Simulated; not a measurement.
**Geometry relaxation, with input and output: Ga$_{3}$As$_{2}$P (part 1 of 2)**

The run: geometry relaxation of Ga$_{3}$As$_{2}$P (6 atoms in the cell). Method and program: DFT PBE, scalar-relativistic, plane waves, PAW, no spin polarisation.

The structure was made by a generator, so it may or may not be a known phase.

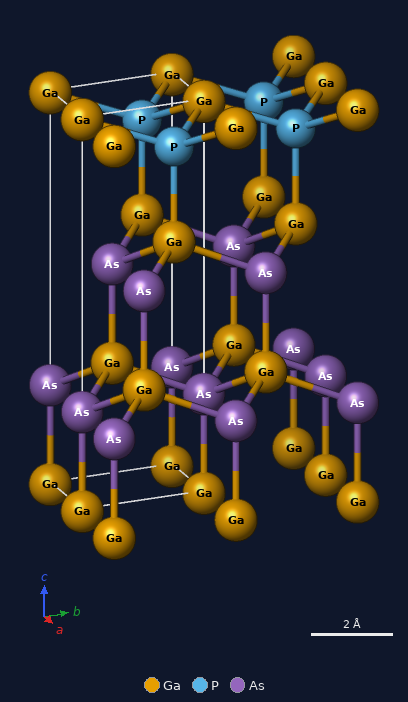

**Figure 1.** The starting structure (ball-and-stick view of the cell of the calculation, repeated 2 × 2 × 1, seen slightly off an axis). An atom can appear more than once, as a periodic image. Near neighbours in the periodic cell (some may lie outside the picture): Ga has 1 As at 2.49 Å and 3 P at 2.43 Å; Ga has 3 As at 2.47 Å and 1 P at 2.39 Å; Ga has 4 As at 2.46 to 2.48 Å; P has 4 Ga at 2.39 to 2.43 Å; As has 4 Ga at 2.46 to 2.49 Å.

## The input
```yaml
crystal:
  lattice:
    - [4.0049452093, 0.0, 0.0]
    - [-2.0024726046, 3.468384292, 0.0]
    - [0.0, 0.0, 9.8151662]
  atoms:
    - { symbol: Ga, position: [0.0, 0.0, 0.993422] }
    - { symbol: Ga, position: [0.3333333333, 0.6666666667, 0.673374] }
    - { symbol: Ga, position: [0.6666666667, 0.3333333333, 0.33351] }
    - { symbol: P, position: [0.3333333333, 0.6666666667, 0.916665] }
    - { symbol: As, position: [0.6666666667, 0.3333333333, 0.586271] }
    - { symbol: As, position: [0.0, 0.0, 0.246758] }
basis:
  ecutwfc: 420
kpoints:
  mp_grid: { grid: [12, 12, 4] }
hamiltonian:
  xc: pbe
scf:
  occupations: { method: fixed }
output:
  forces: true
  stress: true
  eigenvalues: true
relax:
  adjacent_minimum: "off"
  f_tol: 0.001
  max_steps: 60
  cell: { stress_tol: 0.01 }
```

Run on 4 threads of Intel Xeon (Granite Rapids), 128 GiB of memory available, shared host.

Command:
```bash
dft run input.yaml --threads 4 --pin off --max-ram 8192MiB --backend cpu --events-out ev --progress --plain --runs-dir out
```

## Output
```
Engine: dft, x86_64-unknown-linux-gnu
Pseudopotentials: kind: paw
Pseudopotential: Ga, paw, valence charge 13, recommended cutoff 420 eV (normal), Ga.paw
Pseudopotential: P, paw, valence charge 5, recommended cutoff 420 eV (normal), P.paw
Pseudopotential: As, paw, valence charge 15, recommended cutoff 420 eV (normal), As.paw
Functional definition: PBE
  parameter kappa = 0.804
  parameter beta = 0.06672455060314922
  exchange = pbe_x(kappa = kappa, mu = beta*pi^2/3)
  correlation = pbe_c(beta = beta)
Crystal: 6 atoms, lattice volume = 136.339 Å³
Basis set: ecut = 420 eV, 2685 PW (Γ), exchange–correlation on 54×54×144 points (8 copies of the dense FFT grid, shifted against one another)
Bands: 45, of which v1, the nominal top of the filled ones, is band 37 counted from 1 (36 counted from 0)
Symmetry: 6 space group operations
Space group: P3m1 (ITA 156), of the structure as read, at distance tolerance 5.1e-5 Å
k-points: 69 of 576 (time reversal used)
Non-local potential: Ga, projectors of the file, l = 0: 2, l = 1: 2, l = 2: 3, l = 3: 1
Non-local potential: P, projectors of the file, l = 0: 2, l = 1: 2, l = 2: 2
Non-local potential: As, projectors of the file, l = 0: 2, l = 1: 2, l = 2: 3, l = 3: 1
PAW form: soft (Blöchl's): semilocal exchange-correlation on the pseudo side does not see the compensation charge
PAW one-centre angular grid: Ga, 590 points (default); XC on 64 Gauss nodes
PAW one-centre angular grid: P, 110 points (default); XC on 64 Gauss nodes
PAW one-centre angular grid: As, 590 points (default); XC on 64 Gauss nodes
Initial density: superposition of atomic densities (neutral atoms: chi_scale 0, normalization atom), corrected by the library's trained network
Initial wavefunctions: pseudopotential atomic-orbital guess
Functional: x = pbe(κ = 0.804, μ = 0.2195149727645171), c = pbe(β = 0.06672455060314922)
SCF iter   1: F=—  HF=-21819.229084 eV  |F-HF|=—  |Δ(HF+E_count)|=         —  Δρ=1.73e-3  dr2=7.56e-3  ethr=1.77e-3  ⟨swp⟩=5.1  Hψ=10247  notcnv=0  defer=388
preconditioner: auto → Resta (q_TF=auto, 2.464 Å⁻¹)  ε∞=3.7  [insulator: Δε(μ)=0.522 eV  Ē_g=14.253 eV  n_scr=36 (ndim 8)  ℏωp=23.4 eV  f_vac=0.068  ε∞_Penn≈3.7]
SCF iter   2: F=—  HF=-21819.224172 eV  |F-HF|=—  |Δ(HF+E_count)|=   4.91e-3  Δρ=1.05e-3  dr2=1.97e-3  ethr=1.02e-5  ⟨swp⟩=2.4  Hψ=5703  notcnv=0  defer=414
SCF iter   3: F=—  HF=-21819.223985 eV  |F-HF|=—  |Δ(HF+E_count)|=   1.86e-4  Δρ=4.73e-4  dr2=5.25e-4  ethr=2.66e-6  ⟨swp⟩=2.0  Hψ=4917  notcnv=0  defer=413
SCF iter   4: F=—  HF=-21819.224036 eV  |F-HF|=—  |Δ(HF+E_count)|=   5.11e-5  Δρ=1.82e-4  dr2=6.93e-5  ethr=7.10e-7  ⟨swp⟩=3.0  Hψ=4921  notcnv=0  defer=400
SCF iter   5: F=—  HF=-21819.224092 eV  |F-HF|=—  |Δ(HF+E_count)|=   5.50e-5  Δρ=5.07e-5  dr2=6.69e-6  ethr=9.37e-8  ⟨swp⟩=2.0  Hψ=4827  notcnv=0  defer=367
SCF iter   6: F=—  HF=-21819.224100 eV  |F-HF|=—  |Δ(HF+E_count)|=   8.71e-6  Δρ=2.19e-5  dr2=1.22e-6  ethr=9.04e-9  ⟨swp⟩=2.5  Hψ=5183  notcnv=0  defer=376
SCF iter   7: F=—  HF=-21819.224100 eV  |F-HF|=—  |Δ(HF+E_count)|=   2.16e-7  Δρ=8.13e-6  dr2=7.13e-8  ethr=1.35e-10  ⟨swp⟩=11.9  Hψ=19920  notcnv=0
SCF iter   8: F=-21819.224100 eV  HF=-21819.224100 eV  |F-HF|=1.89e-8  |Δ(HF+E_count)|=   3.34e-8  Δρ=2.83e-6  dr2=9.19e-9  ethr=9.64e-11  ⟨swp⟩=4.3  Hψ=10720  notcnv=0
SCF 1 converged in 8 iterations: F = -21819.224100 eV  dr2 = 9.19e-9
  greatest PAW one-centre occupation: 0.999 electrons in one spin orbital (limit 2), on the As atom at site 5 (counted from 0), in its partial waves of l = 2
relax step   1: F+E_penalty+E_count = -21819.22410050 eV  Δ(F+E_penalty+E_count) = +0.000e0 eV  max|allowed force component| = 3.843e-3 eV/Å  Δτ_max = 0.0000 Å  P = +0.003 GPa  Ω = 136.339 Å³  (8 SCF iters, dr2 threshold 1.00e-7 eV, accepted)
Crystal: 6 atoms, lattice volume = 136.344 Å³
Initial density: handed on by an earlier stage of this run
Initial wavefunctions: those handed on with the density
iter 1 solved again at ethr=1.73e-10 eV; its pass at ethr=3.10e-3 eV (dr2=1.28e-7 eV) is discarded
SCF iter   1: F=—  HF=-21819.224107 eV  |F-HF|=—  |Δ(HF+E_count)|=         —  Δρ=1.42e-5  dr2=1.30e-7  ethr=1.73e-10  ⟨swp⟩=3.3  Hψ=12517  notcnv=0  defer=1
preconditioner: auto → Resta (q_TF=auto, 2.464 Å⁻¹)  ε∞=3.7  [insulator: Δε(μ)=0.523 eV  Ē_g=14.239 eV  n_scr=36 (ndim 8)  ℏωp=23.4 eV  f_vac=0.058  ε∞_Penn≈3.7]
SCF iter   2: F=—  HF=-21819.224101 eV  |F-HF|=—  |Δ(HF+E_count)|=   5.94e-6  Δρ=7.22e-6  dr2=3.38e-8  ethr=1.73e-10  ⟨swp⟩=2.1  Hψ=4117  notcnv=0  defer=1
SCF iter   3: F=—  HF=-21819.224101 eV  |F-HF|=—  |Δ(HF+E_count)|=   1.42e-8  Δρ=1.62e-6  dr2=3.91e-9  ethr=4.57e-11  ⟨swp⟩=2.0  Hψ=4506  notcnv=0  defer=1
SCF iter   4: F=-21819.224101 eV  HF=-21819.224101 eV  |F-HF|=1.93e-10  |Δ(HF+E_count)|=   1.48e-9  Δρ=6.86e-7  dr2=7.48e-10  ethr=1.25e-12  ⟨swp⟩=7.9  Hψ=14979  notcnv=0
SCF 2 converged in 4 iterations: F = -21819.224101 eV  dr2 = 7.48e-10
relax step   2: F+E_penalty+E_count = -21819.22410068 eV  Δ(F+E_penalty+E_count) = -1.780e-7 eV  max|allowed force component| = 1.202e-3 eV/Å  Δτ_max = 0.0002 Å  P = +0.001 GPa  Ω = 136.344 Å³  energy of the carried Pulay correction = -1.035e-6 eV  (4 SCF iters, dr2 threshold 9.23e-10 eV, accepted)
Crystal: 6 atoms, lattice volume = 136.346 Å³
iter 1 solved again at ethr=3.40e-11 eV; its pass at ethr=3.10e-3 eV (dr2=2.52e-8 eV) is discarded
SCF iter   1: F=—  HF=-21819.224106 eV  |F-HF|=—  |Δ(HF+E_count)|=         —  Δρ=5.33e-6  dr2=4.82e-8  ethr=3.40e-11  ⟨swp⟩=3.0  Hψ=11978  notcnv=0
SCF iter   2: F=—  HF=-21819.224101 eV  |F-HF|=—  |Δ(HF+E_count)|=   5.94e-6  Δρ=2.71e-6  dr2=9.61e-9  ethr=3.40e-11  ⟨swp⟩=2.0  Hψ=4394  notcnv=0
SCF iter   3: F=—  HF=-21819.224101 eV  |F-HF|=—  |Δ(HF+E_count)|=   1.32e-9  Δρ=6.87e-7  dr2=6.67e-10  ethr=1.30e-11  ⟨swp⟩=2.1  Hψ=4392  notcnv=0
SCF iter   4: F=—  HF=-21819.224101 eV  |F-HF|=—  |Δ(HF+E_count)|=  5.09e-11  Δρ=2.66e-7  dr2=8.92e-11  ethr=1.00e-12  ⟨swp⟩=7.4  Hψ=14515  notcnv=0
SCF iter   5: F=-21819.224101 eV  HF=-21819.224101 eV  |F-HF|=1.82e-11  |Δ(HF+E_count)|=  7.28e-12  Δρ=1.05e-7  dr2=1.76e-11  ethr=1.00e-12  ⟨swp⟩=4.2  Hψ=11055  notcnv=0
SCF 3 converged in 5 iterations: F = -21819.224101 eV  dr2 = 1.76e-11
relax step   3: F+E_penalty+E_count = -21819.22410051 eV  Δ(F+E_penalty+E_count) = +1.700e-7 eV  max|allowed force component| = 9.579e-5 eV/Å  Δτ_max = 0.0000 Å  P = -0.000 GPa  Ω = 136.346 Å³  energy of the carried Pulay correction = -1.406e-6 eV  (5 SCF iters, dr2 threshold 9.03e-11 eV, accepted)
Initial wavefunctions: pseudopotential atomic-orbital guess (no wavefunctions were taken with the density)
iter 1 solved again at ethr=2.81e-7 eV; its pass at ethr=3.10e-3 eV (dr2=2.08e-4 eV) is discarded
SCF iter   1: F=—  HF=-21819.224108 eV  |F-HF|=—  |Δ(HF+E_count)|=         —  Δρ=2.09e-6  dr2=2.64e-9  ethr=2.81e-7  ⟨swp⟩=3.0  Hψ=17032  notcnv=0  defer=414
eigensolver tolerance schedule: the retry pair's looser diagonalisation over-reported the residual by 78825.01 of it (diagonalisation noise at an unbounded share of the residual, at the tolerance the schedule requests for it); recorded, not acted on — ethr = c·dr2/N_el stays at c = 1.0e-1
preconditioner: auto → Resta (q_TF=auto, 2.464 Å⁻¹)  ε∞=3.7  [insulator: Δε(μ)=0.523 eV  Ē_g=14.242 eV  n_scr=36 (ndim 8)  ℏωp=23.4 eV  f_vac=0.058  ε∞_Penn≈3.7]
SCF iter   2: F=—  HF=-21819.224102 eV  |F-HF|=—  |Δ(HF+E_count)|=   5.40e-6  Δρ=1.90e-6  dr2=2.41e-9  ethr=3.57e-12  ⟨swp⟩=4.1  Hψ=8450  notcnv=0  defer=392
SCF iter   3: F=—  HF=-21819.224102 eV  |F-HF|=—  |Δ(HF+E_count)|=   2.10e-9  Δρ=9.81e-7  dr2=5.90e-10  ethr=3.26e-12  ⟨swp⟩=2.0  Hψ=4013  notcnv=0  defer=392
SCF iter   4: F=—  HF=-21819.224102 eV  |F-HF|=—  |Δ(HF+E_count)|=  3.02e-10  Δρ=6.23e-7  dr2=2.35e-10  ethr=1.00e-12  ⟨swp⟩=2.0  Hψ=3991  notcnv=0  defer=392
SCF iter   5: F=—  HF=-21819.224102 eV  |F-HF|=—  |Δ(HF+E_count)|=  1.46e-10  Δρ=7.75e-8  dr2=4.30e-12  ethr=1.00e-12  ⟨swp⟩=2.0  Hψ=3987  notcnv=0  defer=392
SCF iter   6: F=—  HF=-21819.224102 eV  |F-HF|=—  |Δ(HF+E_count)|=  1.09e-11  Δρ=9.81e-8  dr2=5.90e-12  ethr=1.00e-12  ⟨swp⟩=13.8  Hψ=19471  notcnv=0
SCF iter   7: F=-21819.224102 eV  HF=-21819.224102 eV  |F-HF|=0.00e0  |Δ(HF+E_count)|=  1.46e-11  Δρ=1.33e-8  dr2=1.42e-13  ethr=1.00e-12  ⟨swp⟩=4.0  Hψ=13455  notcnv=0
SCF 4 converged in 7 iterations: F = -21819.224102 eV  dr2 = 1.42e-13
relax step   4: F+E_penalty+E_count = -21819.22410227 eV  Δ(F+E_penalty+E_count) = -1.760e-6 eV  max|allowed force component| = 9.551e-5 eV/Å  Δτ_max = 0.0000 Å  P = -0.000 GPa  Ω = 136.346 Å³  stress off target by 8.75e-4 GPa  SCF on the basis re-selected at this cell (its energy is not comparable with the rows above)  (7 SCF iters)
```

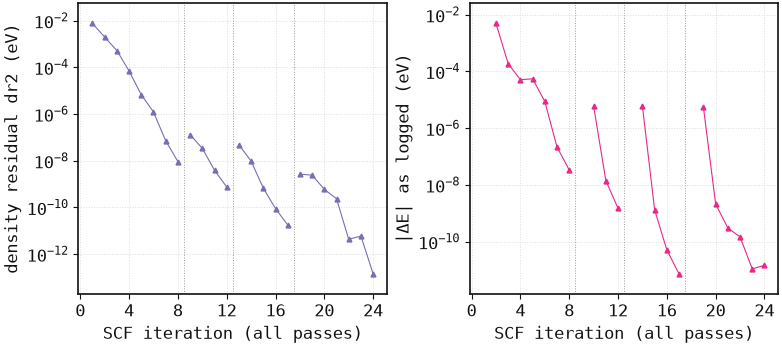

**Figure 2.** Convergence of the self-consistent field: density residual dr2 and size of the energy change against the SCF iteration. The dotted lines part the SCF passes of the relaxation: geometry steps, rejected trials and re-solves on a re-selected basis. The passes take 8, 4, 5 and 7 iterations.

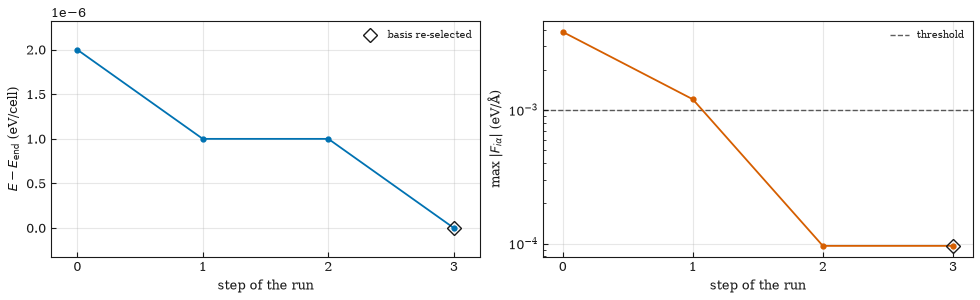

**Figure 3.** Progress of the relaxation, step by step (the first geometry is step 0 here and step 1 in the log). The atoms keep their places (all moves are under 0.005 Å). The lattice vectors keep their values. The space group stays P3m1 (No. 156). The energy falls by next to nothing (0.0 meV per cell of the calculation) in 2 geometry steps. Largest force component: 0.0038 eV/Å at the start, under 0.0001 eV/Å at the end. The pressure goes from 0.00 to 0.00 GPa. A last SCF at the same geometry on a re-selected plane-wave basis shifts the energy by next to nothing (0.0 meV per cell of the calculation). (Atoms are counted from 1 in the order of the input.)

Cost: the PBE cell relaxation behind this (6 atoms in its input) needed 21 s of wall time on 4 threads of Intel Xeon 6975P-C (Granite Rapids). The machine was shared, so the time is rough. The program was a development build.
